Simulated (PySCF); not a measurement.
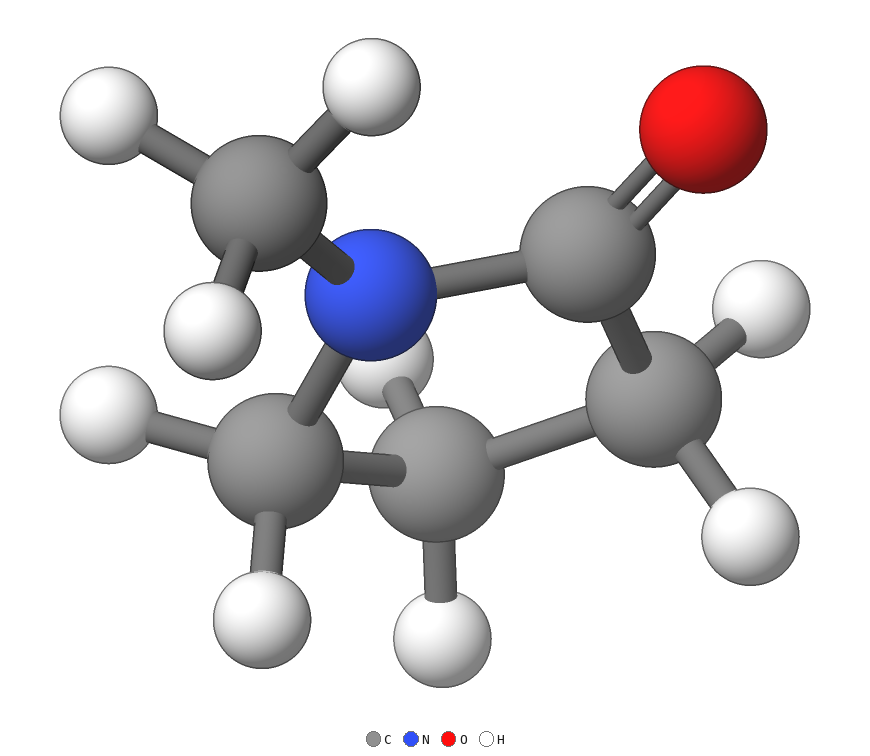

Ball-and-stick drawing of a structure. Multiple sticks mark multiple bonds (one Kekulé form).

The computed structure is the end point of a PBE0-D3(BJ)/def2-SVP optimisation. No frequency run is at hand to confirm it as a minimum.

Which formula does it have?

Answer. C₅H₉NO, 16 atoms: 5 carbon, 9 hydrogen, 1 nitrogen and 1 oxygen.

What is the point group of this geometry?

Answer. C1.

The parts below concern this one geometry. Atoms keep their numbers from picture to picture.

## Excitation

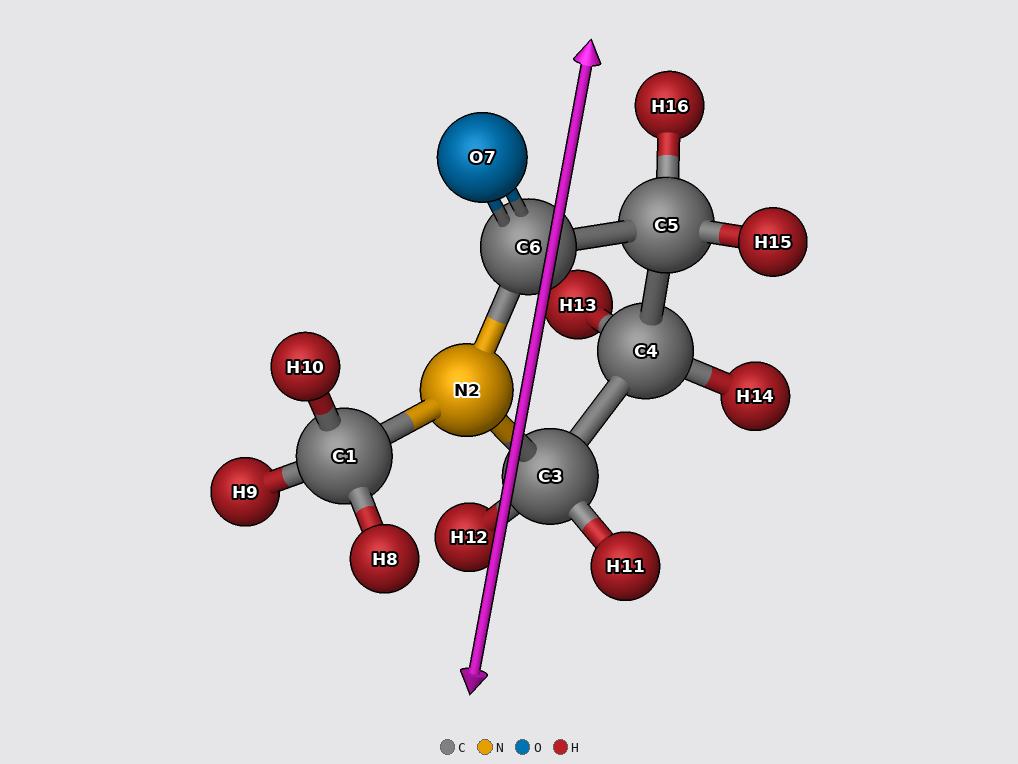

The double arrow shows the direction of the transition dipole to excited singlet state 3 (its length means nothing). No frequency run is at hand to confirm it as a minimum. Method: TDDFT CAM-B3LYP/def2-SVPD, vertical, gas phase, core orbitals frozen in the response (PySCF 2.14.0).

Give its energy, strength and character.

Answer. 7.04 eV (176 nm), oscillator strength 0.14, mainly HOMO → LUMO+2 (weight 0.50); transition dipole 2.31 D.

## Spin–spin coupling

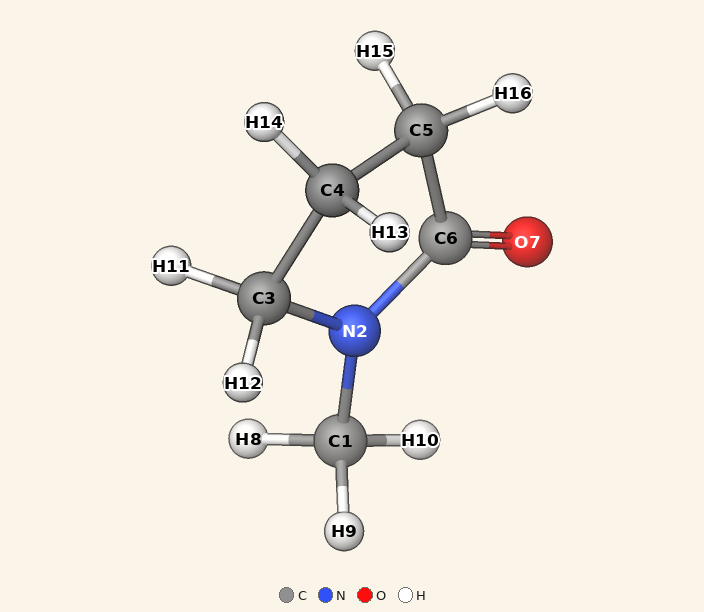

No frequency run is at hand to confirm it as a minimum. Level of theory: B3LYP/pcJ-1 indirect spin-spin coupling, non-relativistic, gas phase (PySCF 2.14.0). Isotopes: 13C, 1H, 15N, 17O.

Give the spin–spin coupling constants of these pairs, with the number of bonds between them: C1/N2, N2/C6, N2/H12, N2/C4, N2/H16.

| pair | bonds apart | J (Hz) |
| --- | --- | --- |
| C1, N2 | 1 | −13.8 |
| N2, C6 | 1 | −15.5 |
| N2, H12 | 2 | −0.7 |
| N2, C4 | 2 | −0.8 |
| N2, H16 | 3 | −1.9 |

## Levels of theory compared

No frequency run is at hand to confirm it as a minimum. Program: PySCF 2.14.0.

Compare HOMO–LUMO gap (eV) at these levels: B3LYP/pcJ-1; B3LYP/pcSseg-1; CAM-B3LYP/def2-SVPD; PBE0/pcSseg-1.

```csv
level,HOMO–LUMO gap (eV)
B3LYP/pcJ-1,7.32
B3LYP/pcSseg-1,7.33
CAM-B3LYP/def2-SVPD,9.45
PBE0/pcSseg-1,7.82
```

Wall-clock times with 16 atoms in the input: B3LYP/pcSseg-1 NMR shielding, 31 s; PBE0/pcSseg-1 NMR shielding, 32 s; PBE0-D3(BJ)/def2-SVP geometry optimisation, 50 s; B3LYP/pcJ-1 indirect spin-spin coupling, 1.7 min; TDDFT CAM-B3LYP/def2-SVPD, 4.9 min. They ran on one thread (processor not recorded). Each time covers all that its run computed.
